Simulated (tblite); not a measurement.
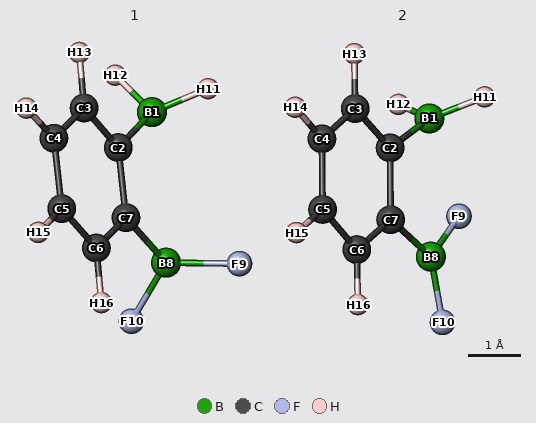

Two geometries of C₆H₆B₂F₂, drawn at one scale. One is the start of a relaxation, the other its converged end. The picture is a ball-and-stick view, seen from a free direction.

Method: tblite, GFN2-xTB geometry optimisation, gas phase. 

### Which one is relaxed?

Structure 2 is the relaxed one. After 137 geometry steps the energy has fallen by 28.7 kcal/mol. F9 moves most after the best rigid fit: 1.67 Å. Largest moves by element: F 1.67 Å, H 0.69 Å, B 0.24 Å, C 0.17 Å. Some distances before and after: B1–F9 3.452 → 2.092 Å, B8–F10 1.439 → 1.316 Å, B8–F9 1.439 → 1.343 Å, C7–B8 1.567 → 1.533 Å. Among the angles between lasting bonds that change: C7–B8–F10 117.6° → 130.1°, C2–C7–B8 122.9° → 112.8°, C6–C7–B8 119.8° → 127.0°. Among other motions, torsion angles change about C7–B8 by about 65°.

Time and hardware: the GFN2-xTB geometry optimisation behind this (16 atoms in its input) took 1.6 s of wall time on one thread of Arm Neoverse N1, with a peak memory of 0.18 GiB. The host was shared with other jobs, which can slow a run.
